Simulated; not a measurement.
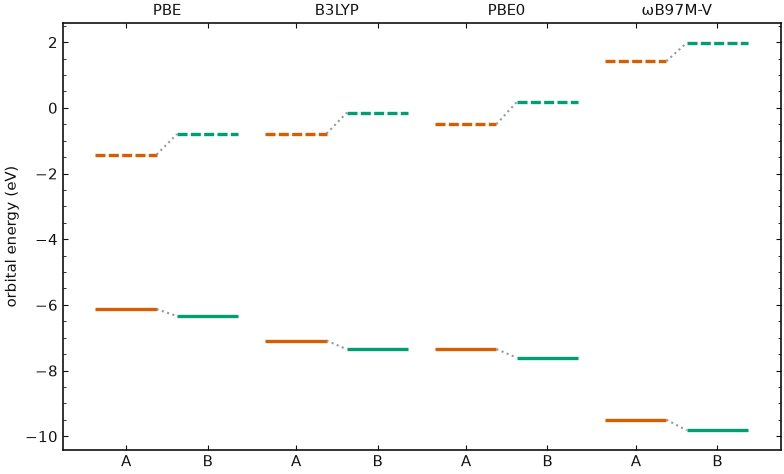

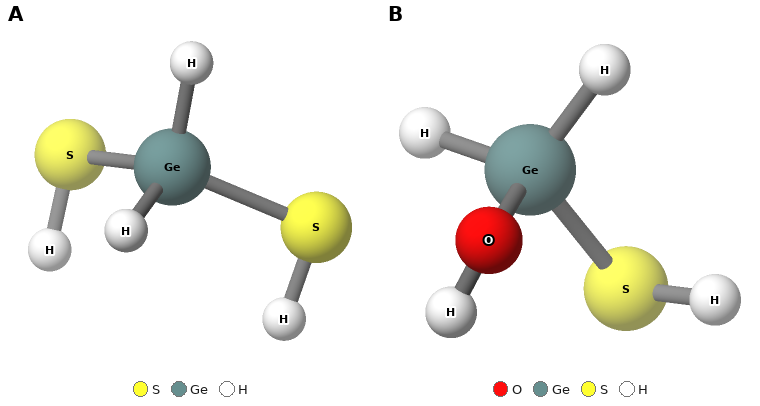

One change: A, GeH₄S₂ (SMILES [SH][GeH2][SH]), becomes B, GeH₄SO (SMILES [OH][GeH2][SH]). SH on Ge is replaced by OH. HOMO (solid) and LUMO (dashed) computed in def2-TZVPP at PBE0-D4/def2-TZVP geometries, both minima by their frequencies, gas phase. Empty levels above zero depend strongly on the basis.

**What does the change do to HOMO and LUMO?**

PBE: the HOMO falls by 0.21 eV, the LUMO rises by 0.62 eV, and the separation goes from 4.71 to 5.54 eV. B3LYP: the HOMO falls by 0.27 eV, the LUMO rises by 0.64 eV, and the separation goes from 6.30 to 7.21 eV. PBE0: the HOMO falls by 0.26 eV, the LUMO rises by 0.68 eV, and the separation goes from 6.85 to 7.79 eV. ωB97M-V: the HOMO falls by 0.32 eV, the LUMO rises by 0.56 eV, and the separation goes from 10.92 to 11.80 eV.

**Do the functionals agree on the effect?**

They agree on the direction for both levels; the HOMO shift lies between −0.32 and −0.21 eV and the LUMO shift between 0.56 and 0.68 eV, while the separations themselves differ by up to 6.3 eV between functionals.
